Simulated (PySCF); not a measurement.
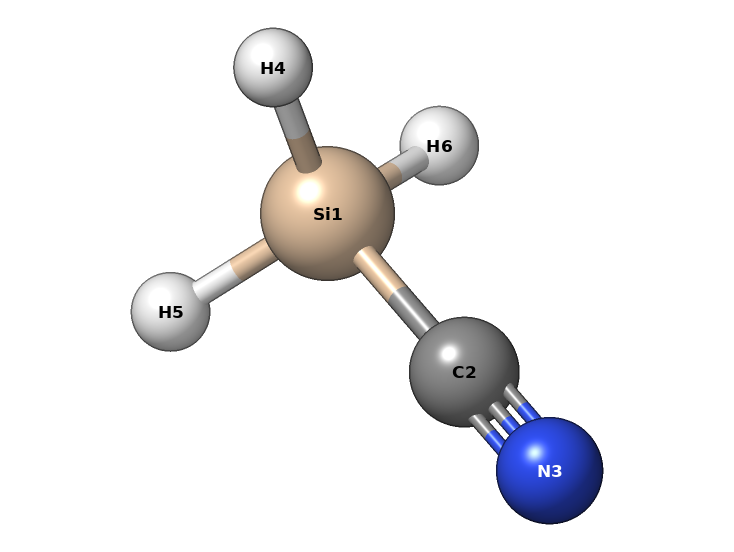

Computed geometry: PBE0-D3(BJ)/def2-SVP optimisation. No frequency run is at hand to confirm it as a minimum. Electric field gradients from the ground-state density, B3LYP/pcJ-1 (PySCF 2.14.0), non-relativistic apart from any core potentials.

Give the largest field-gradient component, the quadrupole coupling constant and the asymmetry for 14N at N3 (Q = 20.44 mb).

| atom | V_zz (a.u.) | e²qQ/h (MHz) | η |
| --- | --- | --- | --- |
| N3 | −1.134 | −5.44 | 0.00 |

Timing: the B3LYP/pcJ-1 indirect spin-spin coupling run behind this (6 atoms in its input) took 5.6 s (wall time) on one thread (processor not recorded).
